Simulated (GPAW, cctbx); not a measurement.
# HfO₂: does the functional change the density? PBE, LDA, RPBE and r²SCAN

HfO₂ (space group P4₂/nmc, No. 137), with a = 3.607 Å and c = 5.217 Å. The same cell was run with PBE, LDA, RPBE and r²SCAN in GPAW, and the bars show how far three structure factors of the conventional cell lie from those by PBE. The geometry is the one relaxed with PBE. Core electrons are frozen as in free atoms, for r²SCAN as in those by PBE.

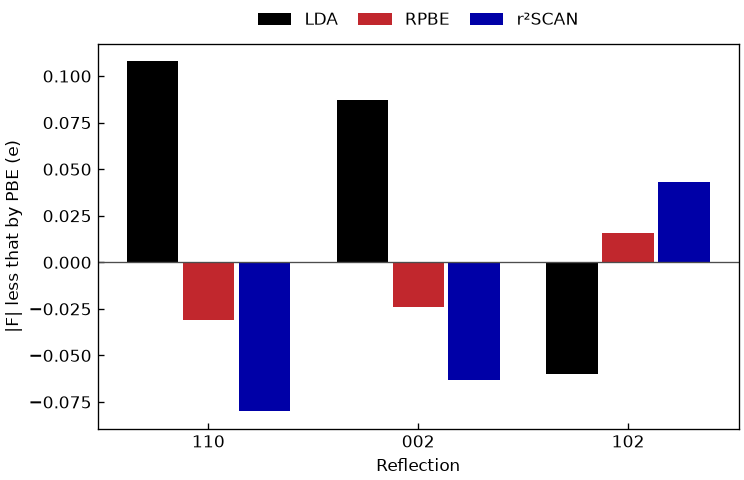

| functional | F(110) (e) | F(002) (e) | F(102) (e) |
| --- | --- | --- | --- |
| PBE | 97.897 | 102.864 | 12.319 |
| LDA | 98.005 | 102.951 | 12.259 |
| RPBE | 97.866 | 102.840 | 12.335 |
| r²SCAN | 97.817 | 102.801 | 12.362 |

The largest difference is 0.108 e, by LDA on 110. For comparison, bonding itself changes |F| of 110 by −1.609 e with PBE, so the choice of functional is a small correction to it. Pure HfO₂ takes this form only at high temperature.

Unless a measurement is named, the values are calculated.

Run times and hardware (HfO2), on shared hosts:

| program | run | level | atoms | k-mesh | cutoff | hardware | runs | wall time |
| --- | --- | --- | --- | --- | --- | --- | --- | --- |
| GPAW | SCF and density | PBE | 6 | 5×5×4 | 550 eV | 8 MPI ranks of Arm Neoverse N1 | 1 | 15 s |
| cctbx | structure factors | – | – | – | – | 1 thread of Arm Neoverse N1 | 4 | 0.46 to 0.49 s each |
| GPAW | SCF and density | LDA | 6 | 5×5×4 | 550 eV | 8 MPI ranks of Arm Neoverse N1 | 1 | 14 s |
| GPAW | SCF and density | RPBE | 6 | 5×5×4 | 550 eV | 8 MPI ranks of Arm Neoverse N1 | 1 | 15 s |
| GPAW | SCF and density | r2SCAN | 6 | 5×5×4 | 550 eV | 8 MPI ranks of Arm Neoverse N1 | 1 | 80 s |

Each time is that of one step. Some steps read the files of earlier runs, which need not all be listed here.
